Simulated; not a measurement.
# Diffusion in liquid germanium

48 atoms of germanium, liquid at about 1220 K and 5.60 g/cm³, followed by molecular dynamics with forces from LDA. The left panel shows the mean square of the distance that atoms have moved after a given time, the right one g(r), the number of pairs at each distance against that of a uniform spread, up to 5.0 Å.

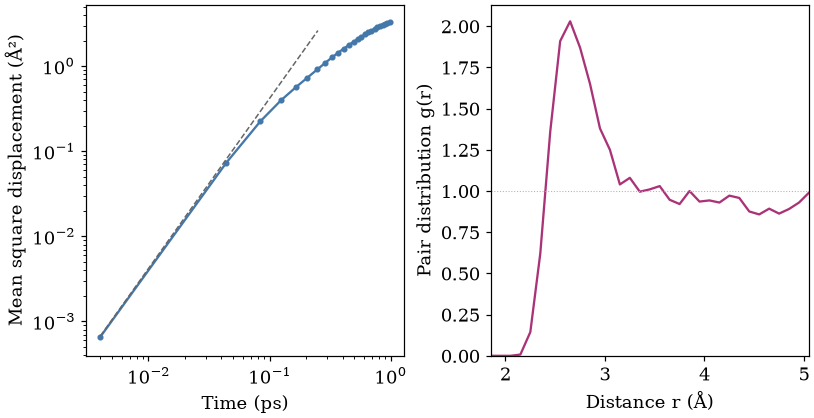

Ge reaches 3.3 Å² after 1.0 ps. The slope of the second half, divided by six, gives a diffusion coefficient of about 5 × 10⁻⁵ cm²/s; a run this short in a cell this small gives such values only roughly. The dashed line is free flight at this temperature for Ge, 3 k_B T t²/m: its atoms start on it and fall behind as soon as neighbours get in the way. The first peak of g(r), at about 2.6 Å, is the distance to the nearest neighbours.

Values given without a source come from calculations.

The run (dynamics of 750 steps, LDA, Ge, 48 atoms, k-mesh 1×1×1, cutoff 420 eV) took 77 min on 4 threads of Arm Neoverse V2, shared host.
